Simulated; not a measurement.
# C6H16Sn2: one change and its effect

System: C6H16Sn2 (cyclo-(Me2SnCH2)2), charge −1, multiplicity 2.
Method of run 1: UKS PBE0-D4/def2-TZVP.

The geometry comes from this level: PBE-D4/def2-SVP. Text and figures count atoms from 1; the logs count them from 0 in places.

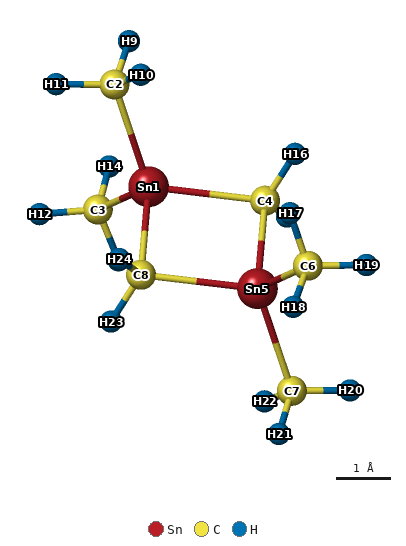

The input geometry (ball-and-stick view, seen at a tilt; atoms are numbered from 1 in the order of the input). Sticks mark near contacts. Bond lengths as drawn: C–H 1.11 Å and C–Sn 2.18 to 2.21 Å.

### Input, run 1
```yaml
crystal:
  periodic: [false, false, false]
  atoms:
    - {symbol: Sn, position_ang: [1.267490, 0.361651, -0.860871]}
    - {symbol: C, position_ang: [1.736931, 2.369930, -1.564651]}
    - {symbol: C, position_ang: [2.771837, -1.079673, -1.500032]}
    - {symbol: C, position_ang: [0.803367, 0.266101, 1.293754]}
    - {symbol: Sn, position_ang: [-1.266584, -0.362508, 0.861467]}
    - {symbol: C, position_ang: [-2.771979, 1.080612, 1.493947]}
    - {symbol: C, position_ang: [-1.737809, -2.368615, 1.570283]}
    - {symbol: C, position_ang: [-0.801830, -0.268827, -1.292984]}
    - {symbol: H, position_ang: [2.711540, 2.700339, -1.154507]}
    - {symbol: H, position_ang: [0.950556, 3.075315, -1.231926]}
    - {symbol: H, position_ang: [1.788141, 2.386101, -2.671120]}
    - {symbol: H, position_ang: [2.787312, -1.150369, -2.605463]}
    - {symbol: H, position_ang: [2.535238, -2.077022, -1.080554]}
    - {symbol: H, position_ang: [3.774552, -0.770221, -1.145217]}
    - {symbol: H, position_ang: [1.396886, -0.486208, 1.851579]}
    - {symbol: H, position_ang: [0.880521, 1.240902, 1.816445]}
    - {symbol: H, position_ang: [-2.495493, 2.090736, 1.133559]}
    - {symbol: H, position_ang: [-3.761004, 0.809059, 1.075240]}
    - {symbol: H, position_ang: [-2.842597, 1.101237, 2.599267]}
    - {symbol: H, position_ang: [-1.758717, -2.387586, 2.677721]}
    - {symbol: H, position_ang: [-2.726592, -2.687956, 1.186237]}
    - {symbol: H, position_ang: [-0.967982, -3.080818, 1.214205]}
    - {symbol: H, position_ang: [-0.877699, -1.244326, -1.814565]}
    - {symbol: H, position_ang: [-1.396075, 0.482146, -1.851826]}
basis:
  gaussian: {orbitals: def2-TZVP}
total_charge: -1
magnetization: {spin_polarized: true, initial_magnetization: 1}
hamiltonian: {xc: pbe0, dispersion: d4}
scf: {omitted_lower_state_checks: [starts]}
output: {orbitals: {seedname: orbitals}}
```

Command:
```bash
dft run in.yaml --threads 2 --pin off --events-out ev --progress --plain --max-ram 32768MiB --backend cuda --devices 0, --max-vram 18GiB
```

Hardware: 2 CPU threads, shared host.

### Output (run 1)
```
Functional definition: PBE0
  parameter a = 0.25
  parameter kappa = 0.804
  parameter beta = 0.06672455060314922
  exchange = (1 - a)*pbe_x(kappa = kappa, mu = beta*pi^2/3) + a*exact_x
  correlation = pbe_c(beta = beta)
these checks for a lower state are left out or cut short: starts
2706 factors; their error is unknown
mean field evaluation 1: about -18114.7338 eV, gradient 7.2e1 eV
mean field evaluation 2: about -18100.1402 eV, gradient 8.5e1 eV
mean field evaluation 4: about -18138.9085 eV, gradient 7.1e0 eV
mean field evaluation 8: about -18139.1438 eV, gradient 1.5e-1 eV
mean field evaluation 16: about -18139.2541 eV, gradient 1.6e-3 eV
mean field evaluation 32: about -18139.2541 eV, gradient 1.7e-5 eV
mean field -18139.25411883 eV, -666.6052936389 hartree, gradient 3.4e-6 eV, S^2 0.751634; 0 other end points of the search recorded, 0 dependent functions left out
reference -18139.25418354 eV, -666.6052960172 hartree; 49, 48 occupied and 333, 334 virtual orbitals, 2706 factors
Total energy: -18139.85015615 eV, -666.6271976065 hartree
Checks for a lower state left out: starts
```

For run 2 the input was changed thus:
```diff
-total_charge: -1
+total_charge: 1
```

What does this change do to the results?

The total energies belong to different systems, so their difference says nothing on which is more stable or more accurate. The HOMO goes from 2.40 to −11.14 eV. The LUMO goes from 3.44 to −9.44 eV.

### Output (run 2)
```
Functional definition: PBE0
  parameter a = 0.25
  parameter kappa = 0.804
  parameter beta = 0.06672455060314922
  exchange = (1 - a)*pbe_x(kappa = kappa, mu = beta*pi^2/3) + a*exact_x
  correlation = pbe_c(beta = beta)
these checks for a lower state are left out or cut short: starts
2706 factors; their error is unknown
mean field evaluation 1: about -18102.4205 eV, gradient 8.2e1 eV
mean field evaluation 2: about -18093.7606 eV, gradient 8.6e1 eV
mean field evaluation 4: about -18132.4118 eV, gradient 3.4e0 eV
mean field evaluation 8: about -18132.4584 eV, gradient 1.6e-1 eV
mean field evaluation 16: about -18132.5639 eV, gradient 1.1e-3 eV
mean field -18132.56386516 eV, -666.3594313513 hartree, gradient 2.0e-5 eV, S^2 0.760147; 0 other end points of the search recorded, 0 dependent functions left out
reference -18132.56391197 eV, -666.3594330717 hartree; 48, 47 occupied and 334, 335 virtual orbitals, 2706 factors
Total energy: -18133.07695117 eV, -666.3782869143 hartree
Checks for a lower state left out: starts
```

### The two runs side by side

| quantity | run 1 | run 2 |
| --- | --- | --- |
| outcome | converged | converged |
| total energy (hartree) | −666.627198 | −666.378287 |
| HOMO (eV) | 2.40 | −11.14 |
| LUMO (eV) | 3.44 | −9.44 |
| ⟨S²⟩ | 0.752 | 0.760 |
| basis functions | 382 | 382 |
| wall time (shared host) | 7 s | 7.5 s |

For run 1: The highest filled orbital lies above zero: either the extra electron isn't bound at this level, or the self-interaction error of the functional lifts the level.

Hardware for the timed runs behind this: one NVIDIA H100 GPU, with 2 threads of AMD EPYC 7R13. The machines and some GPUs were shared, and the program was a development build.
